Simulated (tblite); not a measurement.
# Geometry relaxation, with input and output: C₄H₇BrO₂Si₂ (part 2 of 2)

Continued. System: C₄H₇BrO₂Si₂, SMILES [SiH3]Oc1ccc([SiH2]Br)o1. Method: GFN2-xTB geometry optimisation, gas phase (tblite 0.8.0). It belongs to a series of runs on one base structure; here: SiH2 inserted into a C-Br bond.

Geometry of the input (Å):
```
Si 3.3748  -0.0106  0.1424
O  1.8920  -0.7578  0.2382
C  0.7701  -0.1418  -0.0276
C  0.3536  1.1233  -0.4429
C  -1.0592  1.0643  -0.5299
C  -1.4633  -0.2213  -0.1959
Si -3.1003  -1.0891  -0.0764
Br -4.5827  0.0612  -1.2531
O  -0.3219  -0.9461  0.1167
H  3.4044  1.1607  1.0633
H  3.5955  0.4726  -1.2445
H  4.4470  -0.9542  0.5166
H  0.9791  1.9722  -0.6240
H  -1.7100  1.8749  -0.8341
H  -3.0223  -2.4614  -0.6219
H  -3.5643  -1.1382  1.3522
```

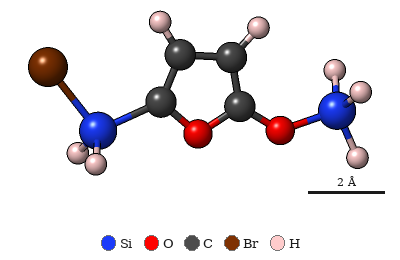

*The geometry at step 69 of the log (ball-and-stick view, seen at a tilt).*

**Trajectory as extended XYZ, continued**
```
16
Properties=species:S:1:pos:R:3:forces:R:3 step=48 energy=-759.71184
Si    3.4278    0.0570    0.1452   -0.0190   0.0020   0.0070
O     1.9319   -0.6022    0.2609   -0.0160   0.0220  -0.0150
C     0.7340   -0.1116   -0.0127   -0.0170  -0.0110  -0.0010
C     0.3205    1.1113   -0.4608    0.0030   0.0020  -0.0080
C    -1.0829    1.0216   -0.5730    0.0000   0.0070  -0.0070
C    -1.4348   -0.2431   -0.1889    0.0330  -0.0180   0.0070
Si   -3.0540   -1.1379   -0.0376    0.0020   0.0140   0.0040
Br   -4.5172    0.1400   -1.1017   -0.0070   0.0260  -0.0080
O    -0.3073   -0.9371    0.1596    0.0160  -0.0290   0.0170
H     3.5331    1.2028    1.0486   -0.0120  -0.0020   0.0040
H     3.6786    0.4999   -1.2263   -0.0150  -0.0140   0.0000
H     4.1950   -1.1054    0.5553   -0.0070   0.0030  -0.0010
H     0.9458    1.9503   -0.6812    0.0150   0.0100   0.0030
H    -1.7550    1.7886   -0.9005    0.0000   0.0330  -0.0180
H    -3.0666   -2.4140   -0.7363    0.0060  -0.0150   0.0080
H    -3.5565   -1.2113    1.3287    0.0170  -0.0300   0.0070
16
Properties=species:S:1:pos:R:3:forces:R:3 step=55 energy=-759.71385
Si    3.4212    0.0584    0.1570    0.0110  -0.0120   0.0060
O     1.9227   -0.5909    0.2822    0.0080  -0.0150   0.0050
C     0.7272   -0.1056   -0.0061    0.0090   0.0180   0.0080
C     0.3220    1.1107   -0.4786    0.0010   0.0030   0.0100
C    -1.0814    1.0248   -0.5968    0.0130   0.0020  -0.0130
C    -1.4383   -0.2326   -0.1918    0.0050   0.0090   0.0050
Si   -3.0498   -1.1387   -0.0404   -0.0480   0.0150  -0.0210
Br   -4.5466    0.1634   -1.0359    0.0540  -0.0260   0.0360
O    -0.3159   -0.9254    0.1772    0.0050   0.0290  -0.0260
H     3.5446    1.2077    1.0538   -0.0250  -0.0010  -0.0090
H     3.6705    0.4805   -1.2208   -0.0150   0.0050  -0.0030
H     4.1827   -1.1065    0.5700   -0.0030  -0.0040   0.0080
H     0.9561    1.9426   -0.7038   -0.0120  -0.0020  -0.0070
H    -1.7454    1.7921   -0.9432    0.0040  -0.0170   0.0030
H    -3.0617   -2.3942   -0.7771   -0.0070  -0.0010  -0.0050
H    -3.5155   -1.2774    1.3335    0.0000  -0.0020   0.0030
16
Properties=species:S:1:pos:R:3:forces:R:3 step=62 energy=-759.71520
Si    3.4203    0.0533    0.1720    0.0010   0.0010  -0.0010
O     1.9153   -0.5756    0.3113   -0.0010  -0.0040   0.0010
C     0.7249   -0.0894    0.0046    0.0010  -0.0030  -0.0110
C     0.3226    1.1159   -0.4981   -0.0060  -0.0040  -0.0090
C    -1.0800    1.0251   -0.6272    0.0010   0.0020   0.0070
C    -1.4399   -0.2223   -0.1943    0.0050  -0.0040  -0.0080
Si   -3.0433   -1.1445   -0.0426    0.0120   0.0030  -0.0090
Br   -4.5640    0.1909   -0.9409   -0.0010   0.0160   0.0010
O    -0.3193   -0.9056    0.1951   -0.0010   0.0080   0.0060
H     3.5541    1.2115    1.0549   -0.0100   0.0060  -0.0020
H     3.6614    0.4600   -1.2119    0.0010   0.0000  -0.0020
H     4.1676   -1.1173    0.5949    0.0040   0.0040   0.0050
H     0.9556    1.9436   -0.7418   -0.0070  -0.0080   0.0070
H    -1.7424    1.7835   -0.9955    0.0060  -0.0120   0.0070
H    -3.0692   -2.3656   -0.8347   -0.0050  -0.0110  -0.0130
H    -3.4712   -1.3547    1.3334    0.0000   0.0060   0.0170
16
Properties=species:S:1:pos:R:3:forces:R:3 step=69 energy=-759.71562
Si    3.4177    0.0547    0.1714   -0.0020   0.0080  -0.0060
O     1.9160   -0.5829    0.3082    0.0080  -0.0050  -0.0060
C     0.7263   -0.0954    0.0010    0.0060   0.0000   0.0050
C     0.3243    1.1113   -0.4983    0.0070   0.0020   0.0090
C    -1.0780    1.0227   -0.6248   -0.0080  -0.0140   0.0050
C    -1.4379   -0.2256   -0.1946   -0.0190  -0.0070  -0.0190
Si   -3.0431   -1.1445   -0.0449    0.0180  -0.0220   0.0100
Br   -4.5560    0.2007   -0.9408   -0.0100   0.0120  -0.0040
O    -0.3180   -0.9106    0.1917   -0.0050  -0.0100   0.0010
H     3.5349    1.2175    1.0509    0.0020   0.0030  -0.0020
H     3.6573    0.4607   -1.2137    0.0050  -0.0050   0.0090
H     4.1723   -1.1096    0.5997    0.0000   0.0120   0.0020
H     0.9555    1.9411   -0.7359    0.0150   0.0030  -0.0070
H    -1.7397    1.7826   -0.9900   -0.0040  -0.0020   0.0020
H    -3.0732   -2.3686   -0.8363   -0.0100   0.0300   0.0150
H    -3.4660   -1.3450    1.3357   -0.0030  -0.0040  -0.0140
16
Properties=species:S:1:pos:R:3:forces:R:3 step=76 energy=-759.71651
Si    3.4139    0.0644    0.1805    0.0040  -0.0010   0.0000
O     1.9174   -0.5862    0.3144    0.0030   0.0060   0.0060
C     0.7273   -0.1019    0.0029    0.0040  -0.0040  -0.0100
C     0.3262    1.1014   -0.5052    0.0040  -0.0050  -0.0140
C    -1.0754    1.0096   -0.6375    0.0040  -0.0010  -0.0170
C    -1.4349   -0.2375   -0.2057    0.0000   0.0130   0.0300
Si   -3.0441   -1.1446   -0.0491   -0.0010   0.0020   0.0090
Br   -4.5584    0.2470   -0.8705   -0.0060  -0.0010   0.0010
O    -0.3168   -0.9178    0.1938    0.0070  -0.0090  -0.0190
H     3.5151    1.2412    1.0433   -0.0010   0.0020  -0.0090
H     3.6629    0.4445   -1.2096    0.0030   0.0110  -0.0010
H     4.1760   -1.0856    0.6310    0.0060  -0.0020   0.0120
H     0.9586    1.9277   -0.7535    0.0070   0.0020   0.0140
H    -1.7392    1.7640   -1.0099    0.0040   0.0130  -0.0020
H    -3.1037   -2.3380   -0.8810   -0.0200  -0.0100   0.0030
H    -3.4324   -1.3794    1.3351   -0.0190  -0.0150  -0.0040
16
Properties=species:S:1:pos:R:3:forces:R:3 step=83 energy=-759.71760
Si    3.4130    0.0753    0.1854   -0.0040   0.0000   0.0070
O     1.9237   -0.5950    0.3131   -0.0050  -0.0010  -0.0110
C     0.7328   -0.1170   -0.0064   -0.0040  -0.0040  -0.0020
C     0.3330    1.0869   -0.5141    0.0010  -0.0050  -0.0040
C    -1.0689    0.9968   -0.6468    0.0080   0.0120   0.0080
C    -1.4305   -0.2491   -0.2119    0.0130  -0.0040  -0.0010
Si   -3.0477   -1.1423   -0.0491   -0.0270   0.0160  -0.0010
Br   -4.5562    0.2876   -0.8198    0.0110  -0.0120   0.0130
O    -0.3119   -0.9331    0.1818    0.0030   0.0060   0.0070
H     3.4850    1.2689    1.0275    0.0020   0.0040   0.0000
H     3.6708    0.4399   -1.2071    0.0040   0.0020  -0.0050
H     4.1873   -1.0535    0.6675    0.0010  -0.0030   0.0050
H     0.9693    1.9131   -0.7533   -0.0130  -0.0010  -0.0040
H    -1.7325    1.7534   -1.0155    0.0110   0.0080  -0.0010
H    -3.1504   -2.3151   -0.9054    0.0010  -0.0170  -0.0060
H    -3.4243   -1.4078    1.3331   -0.0040   0.0000  -0.0050
16
Properties=species:S:1:pos:R:3:forces:R:3 step=90 energy=-759.71779
Si    3.4123    0.0773    0.1893    0.0020  -0.0030   0.0000
O     1.9239   -0.5960    0.3133    0.0000   0.0020   0.0000
C     0.7331   -0.1185   -0.0069    0.0000  -0.0010  -0.0060
C     0.3343    1.0838   -0.5190    0.0000   0.0010  -0.0020
C    -1.0673    0.9949   -0.6513   -0.0010   0.0020   0.0020
C    -1.4306   -0.2495   -0.2126    0.0010   0.0000   0.0000
Si   -3.0488   -1.1428   -0.0511    0.0000   0.0000  -0.0050
Br   -4.5599    0.2983   -0.7913    0.0000  -0.0010   0.0010
O    -0.3125   -0.9328    0.1842    0.0000   0.0020   0.0020
H     3.4825    1.2763    1.0243   -0.0040  -0.0010   0.0000
H     3.6740    0.4355   -1.2045    0.0040   0.0000  -0.0010
H     4.1869   -1.0479    0.6802   -0.0020   0.0000   0.0030
H     0.9688    1.9101   -0.7618    0.0020  -0.0010  -0.0020
H    -1.7268    1.7529   -1.0244   -0.0040  -0.0010   0.0030
H    -3.1599   -2.3076   -0.9190    0.0040   0.0020   0.0000
H    -3.4176   -1.4250    1.3294   -0.0020  -0.0010   0.0050
```

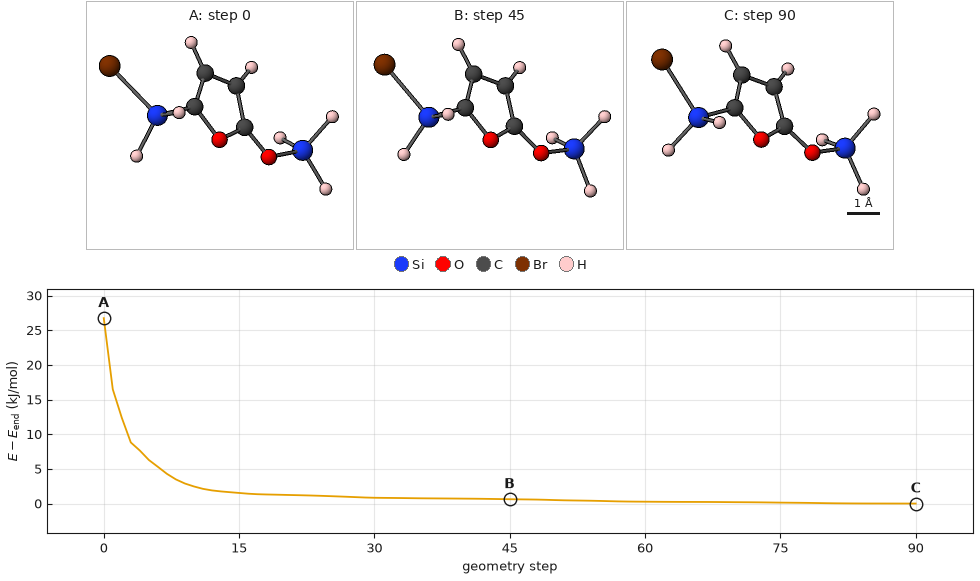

*Frames of the relaxation (ball-and-stick view, seen at a tilt) above the curves, on which the letters mark them (steps are counted from 0).*

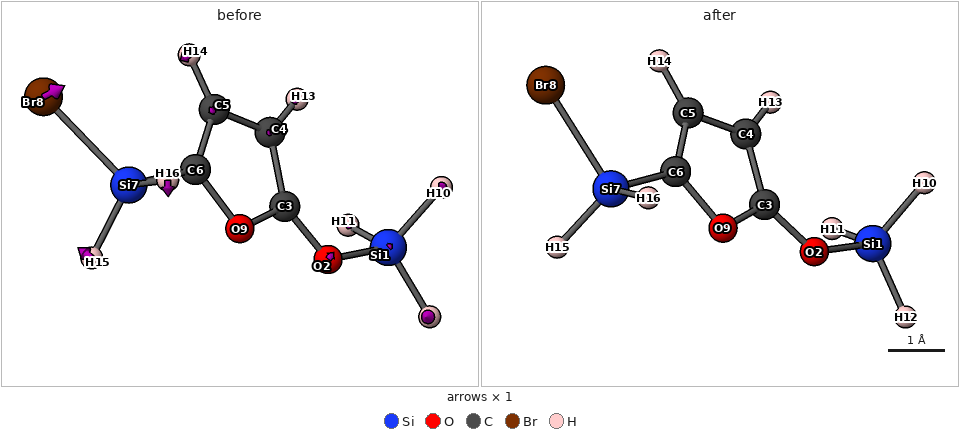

*Before (left) and after (right) the relaxation, at one scale (ball-and-stick view, seen at a tilt). The pink arrows give the displacements, at true length.*

The atom that moves furthest after the best rigid fit is Br8 (0.52 Å). By element the largest moves are Br 0.52 Å, H 0.36 Å, O 0.18 Å, C 0.14 Å, Si 0.11 Å. Among the contacts that change: Si7–H16 1.503 → 1.457 Å, C3–C4 1.395 → 1.366 Å, Si1–H10 1.490 → 1.463 Å, Si1–H12 1.476 → 1.452 Å. Among the angles that change: O2–Si1–H12 110.2° → 98.1°, Si1–O2–C3 122.8° → 130.6°, O2–C3–C4 138.1° → 132.2°. Over 90 geometry steps the energy falls by 26.7 kJ/mol. The largest force component goes from 2.4 to 0.006 eV/Å. (Atoms are counted from 1 in the order of the input.)

**Results in brief**

- outcome: converged
- total energy: −759.7178 eV
- hardware: 1 CPU thread, shared host
- wall time: 0.94 s
- peak memory: 0.18 GiB

Hardware used: one thread of Arm Neoverse V1. The machine was shared with other jobs.
